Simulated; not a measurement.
Run report: B₂NHOF, single-point calculation

The run: single-point calculation of B₂NHOF, multiplicity 2. Method and program: CCSD(T)/def2-SVP, UHF.

The geometry was optimised with PBE0/def2-SVP.

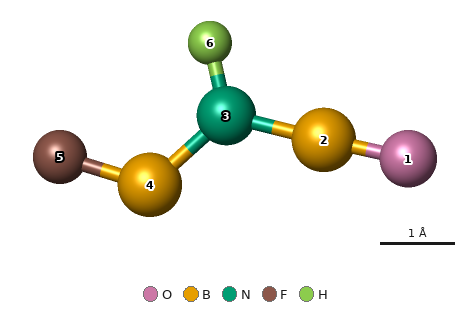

Fig. 1: The structure as given in the input (ball-and-stick view, seen at a tilt; atoms are numbered from 1 in the order of the input). Bond lengths as drawn: B–F 1.31 Å, B–N 1.40 to 1.41 Å, B–O 1.21 Å and H–N 1.02 Å.

Results in brief

| quantity | value |
| --- | --- |
| outcome | converged |
| total energy | −279.302897 hartree |
| SCF energy | −278.608878 hartree |
| MP2 energy | −279.268764 hartree |
| CCSD energy | −279.283675 hartree |
| correlation energy | −0.694019 hartree |
| (T) correction | −0.019222 hartree |
| basis functions | 75 |
| T1 diagnostic | 0.018 |
| ⟨S²⟩ | 0.753 |
| SCF solution under orbital rotations | stable |
| hardware | 1 thread of Arm Neoverse V1, 24 GiB of memory available, shared host |
| wall time | 15 s |
| peak memory | 0.43 GiB |

Input file
```yaml
crystal:
  periodic: [false, false, false]
  atoms:
    - {symbol: O, position_ang: [-1.404419, -0.009284, 1.606833]}
    - {symbol: B, position_ang: [-0.553916, -0.166450, 0.764663]}
    - {symbol: "N", position_ang: [0.442357, -0.378732, -0.198703]}
    - {symbol: B, position_ang: [0.732012, 0.511338, -1.257711]}
    - {symbol: F, position_ang: [1.681091, 0.250668, -2.127593]}
    - {symbol: H, position_ang: [0.993574, -1.235740, -0.126490]}
basis:
  gaussian:
    orbitals: def2-SVP
magnetization:
  spin_polarized: true
  initial_magnetization: 1
correlation:
  method: ccsd_t
  frozen_orbitals: {B: 1, F: 1, H: 0, "N": 1, O: 1}
scf:
  omitted_lower_state_checks: [cluster_reference, increment]
```

Run as:
```bash
dft run run.yaml --threads 1 --pin off --max-ram 3480MiB --events-out events.jsonl --progress --plain --runs-dir runs
```

Log
```
Functional definition: HF
  name "HF"
  exchange = exact_x
  correlation = 0
these checks for a lower state are left out or cut short: cluster_reference, increment
733 factors; integrals over basis functions are off by at most 1.0e-3 eV
mean field evaluation 1: about -7575.7653 eV, gradient 3.4e1 eV
mean field evaluation 2: about -7575.8594 eV, gradient 3.4e1 eV
mean field evaluation 4: about -7581.1719 eV, gradient 3.7e0 eV
mean field evaluation 8: about -7581.3276 eV, gradient 5.9e-1 eV
mean field evaluation 16: about -7581.3338 eV, gradient 2.3e-6 eV
mean field -7581.33379309 eV, -278.6088780833 hartree, gradient 2.8e-6 eV, S^2 0.752961; 0 other end points of the search recorded, 0 dependent functions left out
5 core orbitals not correlated: weight in the atoms' cores, before any rotation towards them, 1.000 or more for the frozen orbitals, at most 0.000 for the correlated occupied ones
reference -7581.33379309 eV, -278.6088780833 hartree; 13, 12 occupied and 57, 58 virtual orbitals, 733 factors
second order -17.95641085 eV of doubles, -0.00000000 eV of singles
cycle   1  -17.76712310 eV  change    1.9e-1 eV  update   1.2e-1
cycle   2  -18.22474579 eV  change   -4.6e-1 eV  update   3.7e-2
cycle   3  -18.36902447 eV  change   -1.4e-1 eV  update   2.1e-2
cycle   4  -18.36584807 eV  change    3.2e-3 eV  update   5.2e-3
cycle   5  -18.36139410 eV  change    4.5e-3 eV  update   2.1e-3
cycle   6  -18.36184902 eV  change   -4.5e-4 eV  update   8.1e-4
cycle   7  -18.36212651 eV  change   -2.8e-4 eV  update   3.6e-4
cycle   8  -18.36212161 eV  change    4.9e-6 eV  update   1.3e-4
cycle   9  -18.36214400 eV  change   -2.2e-5 eV  update   4.7e-5
cycle  10  -18.36215030 eV  change   -6.3e-6 eV  update   1.7e-5
perturbative correction -0.52307073 eV, -0.0192224947 hartree
Total energy: -7600.21901411 eV, -279.3028971552 hartree
Checks for a lower state left out: cluster_reference, increment
```
